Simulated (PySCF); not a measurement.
# CHBr3 (bromoform) at 5 levels

Aim: a comparison of 5 runs (HF/STO-3G, PBE/pcseg-1, B3LYP/6-31G*, BLYP/def2-TZVP) of CHBr3 (bromoform). Input form: a Python script.

The results are computed with PySCF 2.14.0.

### Step 1. The structure to begin with

CHBr3: 5 atoms, total charge 0, spin state singlet. SMILES: `BrC(Br)Br`. The shape is that of a GFN2-xTB optimisation.

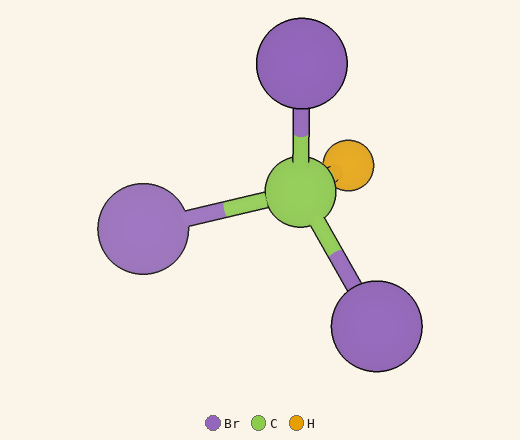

The structure, seen from a chosen angle (bromine purple, carbon green, hydrogen amber).

### Step 2. Energy and gradient at HF/STO-3G (run 1)

Input file geometry.xyz:

```xyz
5
CHBr3
Br    -0.690080     0.290210     1.748470
C      0.082880     0.116210    -0.024530
Br     1.203800    -1.465220    -0.134150
Br    -1.305340     0.070370    -1.380830
H      0.708740     0.988430    -0.208960
```

Input file job.py:

```python
# bromoform
import pyscf.grad
from pyscf import gto

system = gto.M(
    atom='geometry.xyz',
    basis='sto-3g',
    charge=0,
    verbose=4,
    max_memory=1860,
)

mf = system.RHF()
mf.conv_tol = 1e-10
mf.kernel()
if not mf.converged:
    mf = mf.newton().run(mf.mo_coeff, mf.mo_occ)

etot = mf.e_tot
print('E = %.10f Eh' % etot)
grad = mf.Gradients().kernel()
mf.analyze()
```

Run with:

```sh
$ OMP_NUM_THREADS=1 python job.py
```

What it wrote:

```text
PySCF version 2.14.0

[INPUT] num. atoms = 5
[INPUT] num. electrons = 112
[INPUT] charge = 0
[INPUT] spin (= nelec alpha-beta = 2S) = 0
[INPUT] symmetry False subgroup None
[INPUT] Mole.unit = angstrom
[INPUT] Symbol           X                Y                Z      unit          X                Y                Z       unit  Magmom
[INPUT]  1 Br    -0.690080000000   0.290210000000   1.748470000000 AA   -1.304062204040   0.548417418610   3.304129437018 Bohr   0.0
[INPUT]  2 C      0.082880000000   0.116210000000  -0.024530000000 AA    0.156620501204   0.219605072936  -0.046354981836 Bohr   0.0
[INPUT]  3 Br     1.203800000000  -1.465220000000  -0.134150000000 AA    2.274852308751  -2.768864512235  -0.253506759610 Bohr   0.0
[INPUT]  4 Br    -1.305340000000   0.070370000000  -1.380830000000 AA   -2.466735099440   0.132980027386  -2.609390524583 Bohr   0.0
[INPUT]  5 H      0.708740000000   0.988430000000  -0.208960000000 AA    1.339324493524   1.867861993304  -0.394877170989 Bohr   0.0

[... 44 lines left out ...]
converged SCF energy = -7671.97812696757
[... 18 lines left out ...]
DFT Exchange-Correlation Energy =     -277.413533277338956
[... 7 lines left out ...]
MO #6   energy= -63.2288215538732  occ= 2
[... 5 lines left out ...]
MO #12  energy= -57.7766355693779  occ= 2
[... 5 lines left out ...]
MO #18  energy= -9.17430585532727  occ= 2
[... 5 lines left out ...]
MO #24  energy= -6.91282674355723  occ= 2
[... 5 lines left out ...]
MO #30  energy= -2.28325130830036  occ= 2
[... 5 lines left out ...]
MO #36  energy= -2.27833531723394  occ= 2
[... 5 lines left out ...]
MO #42  energy= -2.26475635917274  occ= 2
[... 5 lines left out ...]
MO #48  energy= -0.558095443742512 occ= 2
[... 5 lines left out ...]
MO #54  energy= -0.325166668839641 occ= 2
[... 5 lines left out ...]
MO #60  energy= 0.634824135158671  occ= 0
[... 29 lines left out ...]
pop of  2 Br 2px          2.00000
pop of  2 Br 2py          2.00000
pop of  2 Br 2pz          2.00000
pop of  2 Br 3px          1.99974
pop of  2 Br 3py          1.99951
pop of  2 Br 3pz          1.99998
pop of  2 Br 4px          1.67739
pop of  2 Br 4py          1.40319
pop of  2 Br 4pz          1.97857
pop of  2 Br 3dxy         1.99954
pop of  2 Br 3dyz         1.99997
pop of  2 Br 3dz^2        1.99983
pop of  2 Br 3dxz         1.99998
pop of  2 Br 3dx2-y2      1.99992
pop of  3 Br 1s           2.00000
pop of  3 Br 2s           1.99998
pop of  3 Br 3s           1.99894
pop of  3 Br 4s           1.93962
pop of  3 Br 2px          2.00000
pop of  3 Br 2py          2.00000
pop of  3 Br 2pz          2.00000
pop of  3 Br 3px          1.99962
pop of  3 Br 3py          1.99999
pop of  3 Br 3pz          1.99963
pop of  3 Br 4px          1.53276
pop of  3 Br 4py          1.98605
pop of  3 Br 4pz          1.54019
pop of  3 Br 3dxy         1.99998
pop of  3 Br 3dyz         1.99998
pop of  3 Br 3dz^2        1.99993
pop of  3 Br 3dxz         1.99948
pop of  3 Br 3dx2-y2      1.99985
pop of  4 H 1s            0.93229
 ** Mulliken atomic charges  **
charge of    0Br =      0.00381
charge of    1C =     -0.07933
charge of    2Br =      0.00382
charge of    3Br =      0.00400
charge of    4H =      0.06771
Dipole moment(X, Y, Z, Debye):  0.70385,  0.98426, -0.20859
```

It took 11 s on 1 thread of Intel Xeon at 2.50GHz (Skylake/Cascade Lake), shared host; peak memory 0.13 GiB.

### Step 3. Energy and gradient at PBE/pcseg-1 (run 2)

Input file calc.py:

```python
import pyscf.grad
from pyscf import gto, dft

molecule = gto.M(
    atom=[
    ('Br', (-0.690080, 0.290210, 1.748470)),
    ('C', (0.082880, 0.116210, -0.024530)),
    ('Br', (1.203800, -1.465220, -0.134150)),
    ('Br', (-1.305340, 0.070370, -1.380830)),
    ('H', (0.708740, 0.988430, -0.208960)),
],
    max_memory=1860,
    verbose=4,
    basis='pcseg-1',
    charge=0,
)

ks = dft.RKS(molecule, xc='pbe')
ks.conv_tol = 1e-10
ks.grids.level = 5
ks.kernel()
if not ks.converged:
    ks = ks.newton().run(ks.mo_coeff, ks.mo_occ)

energy = ks.e_tot
print('E(%s) = %.9f' % ('PBE', energy))
grad = ks.Gradients().kernel()
dip = ks.dip_moment()
pop, q = ks.mulliken_pop()
```

Run with:

```sh
$ OMP_NUM_THREADS=1 python calc.py
```

What it wrote:

```text
PySCF version 2.14.0

[INPUT] num. atoms = 5
[INPUT] num. electrons = 112
[INPUT] charge = 0
[INPUT] spin (= nelec alpha-beta = 2S) = 0
[INPUT] symmetry False subgroup None
[INPUT] Mole.unit = angstrom
[INPUT] Symbol           X                Y                Z      unit          X                Y                Z       unit  Magmom
[INPUT]  1 Br    -0.690080000000   0.290210000000   1.748470000000 AA   -1.304062204040   0.548417418610   3.304129437018 Bohr   0.0
[INPUT]  2 C      0.082880000000   0.116210000000  -0.024530000000 AA    0.156620501204   0.219605072936  -0.046354981836 Bohr   0.0
[INPUT]  3 Br     1.203800000000  -1.465220000000  -0.134150000000 AA    2.274852308751  -2.768864512235  -0.253506759610 Bohr   0.0
[INPUT]  4 Br    -1.305340000000   0.070370000000  -1.380830000000 AA   -2.466735099440   0.132980027386  -2.609390524583 Bohr   0.0
[INPUT]  5 H      0.708740000000   0.988430000000  -0.208960000000 AA    1.339324493524   1.867861993304  -0.394877170989 Bohr   0.0

[... 61 lines left out ...]
converged SCF energy = -7759.07598936868
[... 13 lines left out ...]
Dipole moment(X, Y, Z, Debye):  0.51092,  0.71378, -0.15244
[... 67 lines left out ...]
pop of  2 Br 4dxz         0.00763
pop of  2 Br 4dx2-y2      0.01499
pop of  3 Br 1s           1.99994
pop of  3 Br 2s           2.00038
pop of  3 Br 3s           1.99754
pop of  3 Br 4s           1.30376
pop of  3 Br 5s           0.67736
pop of  3 Br 2px          1.99938
pop of  3 Br 2py          1.99946
pop of  3 Br 2pz          1.99938
pop of  3 Br 3px          1.99289
pop of  3 Br 3py          1.99441
pop of  3 Br 3pz          1.99291
pop of  3 Br 4px          0.71153
pop of  3 Br 4py          0.85255
pop of  3 Br 4pz          0.71270
pop of  3 Br 5px          0.82594
pop of  3 Br 5py          1.10463
pop of  3 Br 5pz          0.82691
pop of  3 Br 3dxy         1.99774
pop of  3 Br 3dyz         1.99776
pop of  3 Br 3dz^2        1.99771
pop of  3 Br 3dxz         1.99800
pop of  3 Br 3dx2-y2      1.99784
pop of  3 Br 4dxy         0.00951
pop of  3 Br 4dyz         0.00677
pop of  3 Br 4dz^2        0.01284
pop of  3 Br 4dxz         0.02599
pop of  3 Br 4dx2-y2      0.01088
pop of  4 H 1s            0.74794
pop of  4 H 2s            0.02577
pop of  4 H 2px           0.00621
pop of  4 H 2py           0.00942
pop of  4 H 2pz           0.00309
 ** Mulliken atomic charges  **
charge of    0Br =     -0.04690
charge of    1C =     -0.06702
charge of    2Br =     -0.04692
charge of    3Br =     -0.04673
charge of    4H =      0.20758
```

Run time: 2.6 min. Hardware: 1 thread of Intel Xeon at 2.50GHz (Skylake/Cascade Lake), shared host; peak memory 0.98 GiB.

Run 3 isn't shown in full; the table further down has it.

### Step 4. Energy and forces at B3LYP/6-31G(d) (Cartesian functions) (run 4)

Input file calc.py:

```python
# bromoform
from pyscf import gto, dft

molecule = gto.M(
    atom='''
Br    -1.304062     0.548417     3.304129
C      0.156621     0.219605    -0.046355
Br     2.274852    -2.768865    -0.253507
Br    -2.466735     0.132980    -2.609391
H      1.339324     1.867862    -0.394877
''',
    max_memory=1860,
    basis='6-31g*',
    cart=True,
    verbose=3,
    unit='bohr',
    spin=0,
    charge=0,
)

ks = dft.RKS(molecule, xc='b3lyp')
ks.grids.level = 5
ks.conv_tol = 1e-10
ks.kernel()
if not ks.converged:
    ks = ks.newton().run(ks.mo_coeff, ks.mo_occ)

e_tot = ks.e_tot
print(f'total energy: {e_tot:.8f} hartree')
grad = ks.nuc_grad_method().kernel()
dip = ks.dip_moment()
pop, q = ks.mulliken_pop()
```

Run with:

```sh
$ OMP_NUM_THREADS=1 python calc.py
```

What it wrote:

```text
converged SCF energy = -7760.33420192798
total energy: -7760.33420193 hartree
[... 8 lines left out ...]
Dipole moment(X, Y, Z, Debye):  0.59937,  0.83733, -0.17841
[... 89 lines left out ...]
pop of  3 Br 4s           1.63529
pop of  3 Br 5s           0.34727
pop of  3 Br 2px          1.99973
pop of  3 Br 2py          1.99980
pop of  3 Br 2pz          1.99973
pop of  3 Br 3px          1.99460
pop of  3 Br 3py          1.99622
pop of  3 Br 3pz          1.99459
pop of  3 Br 4px          1.17333
pop of  3 Br 4py          1.41839
pop of  3 Br 4pz          1.17812
pop of  3 Br 5px          0.34017
pop of  3 Br 5py          0.54689
pop of  3 Br 5pz          0.33961
pop of  3 Br 3dxx         0.94965
pop of  3 Br 3dxy         1.38976
pop of  3 Br 3dxz         1.38959
pop of  3 Br 3dyy         0.95026
pop of  3 Br 3dyz         1.38972
pop of  3 Br 3dzz         0.94965
pop of  3 Br 4dxx         0.39952
pop of  3 Br 4dxy         0.58340
pop of  3 Br 4dxz         0.58335
pop of  3 Br 4dyy         0.39847
pop of  3 Br 4dyz         0.58340
pop of  3 Br 4dzz         0.39950
pop of  3 Br 5dxx         0.01540
pop of  3 Br 5dxy         0.03099
pop of  3 Br 5dxz         0.04611
pop of  3 Br 5dyy        -0.00330
pop of  3 Br 5dyz         0.02958
pop of  3 Br 5dzz         0.01528
pop of  4  H 1s           0.51839
pop of  4  H 2s           0.21621
 ** Mulliken atomic charges  **
charge of    0Br =      0.01823
charge of    1C =     -0.32029
charge of    2Br =      0.01823
charge of    3Br =      0.01843
charge of    4H =      0.26540
```

Wall time 2.1 min (1 thread of Intel Xeon at 2.50GHz (Skylake/Cascade Lake), shared host); peak memory 1.3 GiB.

### Step 5. Energy and forces at BLYP/def2-TZVP (run 5)

Input file calc.py:

```python
# bromoform
import pyscf.grad
from pyscf import gto, dft

system = gto.M(
    atom='''
Br  -0.690080   0.290210   1.748470
C    0.082880   0.116210  -0.024530
Br   1.203800  -1.465220  -0.134150
Br  -1.305340   0.070370  -1.380830
H    0.708740   0.988430  -0.208960
''',
    max_memory=1860,
    charge=0,
    spin=0,
    basis='def2-tzvp',
    verbose=3,
)

calc0 = dft.RKS(system)
calc0.xc = 'blyp'
calc0.conv_tol = 1e-10
calc0.grids.level = 5
calc0.kernel()
if not calc0.converged:
    calc0 = calc0.newton().run(calc0.mo_coeff, calc0.mo_occ)

etot = calc0.e_tot
print('E(%s) = %.9f' % ('BLYP', etot))
grad = calc0.Gradients().kernel()
dip = calc0.dip_moment()
pop, q = calc0.mulliken_pop()
```

Run with:

```sh
$ OMP_NUM_THREADS=1 python calc.py
```

What it wrote:

```text
converged SCF energy = -7761.23442702657
[... 9 lines left out ...]
Dipole moment(X, Y, Z, Debye):  0.50096,  0.69964, -0.14945
[... 148 lines left out ...]
pop of  3 Br 6pz          0.35186
pop of  3 Br 3dxy         1.78700
pop of  3 Br 3dyz         1.78697
pop of  3 Br 3dz^2        1.78664
pop of  3 Br 3dxz         1.78689
pop of  3 Br 3dx2-y2      1.78710
pop of  3 Br 4dxy         0.20400
pop of  3 Br 4dyz         0.20393
pop of  3 Br 4dz^2        0.20459
pop of  3 Br 4dxz         0.20501
pop of  3 Br 4dx2-y2      0.20397
pop of  3 Br 5dxy         0.00912
pop of  3 Br 5dyz         0.00868
pop of  3 Br 5dz^2        0.01024
pop of  3 Br 5dxz         0.01471
pop of  3 Br 5dx2-y2      0.00999
pop of  3 Br 6dxy         0.00860
pop of  3 Br 6dyz         0.00585
pop of  3 Br 6dz^2        0.01145
pop of  3 Br 6dxz         0.01362
pop of  3 Br 6dx2-y2      0.00653
pop of  3 Br 4f-3         0.00052
pop of  3 Br 4f-2         0.00096
pop of  3 Br 4f-1         0.00020
pop of  3 Br 4f+0         0.00092
pop of  3 Br 4f+1         0.00233
pop of  3 Br 4f+2         0.00207
pop of  3 Br 4f+3         0.00051
pop of  4 H 1s            0.27992
pop of  4 H 2s            0.45817
pop of  4 H 3s            0.07687
pop of  4 H 2px           0.00775
pop of  4 H 2py           0.01078
pop of  4 H 2pz           0.00481
 ** Mulliken atomic charges  **
charge of    0Br =     -0.01900
charge of    1C =     -0.10514
charge of    2Br =     -0.01889
charge of    3Br =     -0.01868
charge of    4H =      0.16170
```

Wall time 5.6 min (1 thread of Intel Xeon at 2.50GHz (Skylake/Cascade Lake), shared host); peak memory 2.5 GiB.

### Step 6. All runs side by side

```tsv
run	level	integration grid	Cartesian functions	energy (Eh)	dipole moment (D)	HOMO energy (eV)	LUMO energy (eV)	wall time
1	HF/STO-3G	–	no	-7671.978127	1.23	-8.74	6.92	11 s
2	PBE/pcseg-1	5	no	-7759.075989	0.89	-6.78	-2.84	2.6 min
3	B3LYP/6-31G* (spherical functions)	5	no	-7760.307819	1.06	-7.80	-2.18	2.1 min
4	B3LYP/6-31G* (Cartesian functions)	5	yes	-7760.334202	1.05	-7.79	-2.19	2.1 min
5	BLYP/def2-TZVP	5	no	-7761.234427	0.87	-6.65	-2.76	5.6 min
```

### Step 7. Summary of results

| quantity | value |
| --- | --- |
| run 5: total energy | -7761.23443 Eh |
| run 5: dipole moment | 0.87 D |
| run 5: HOMO energy | -6.65 eV |
| run 5: LUMO energy | -2.76 eV |
| run 5: HOMO–LUMO gap | 3.90 eV |
| run 5: largest force on an atom | 0.606 eV/Å |

What this shows: The dipole moment (its size) runs from 0.87 D (BLYP/def2-TZVP) to 1.23 D (HF/STO-3G). The two ends differ in method and basis. The HOMO–LUMO gap runs from 3.90 eV (BLYP/def2-TZVP) to 15.66 eV (HF/STO-3G). Totals of different functionals can't be ranked against each other. In run 1 the basis is minimal, so the values are rough. All runs together took 13 min, the longest 5.6 min.
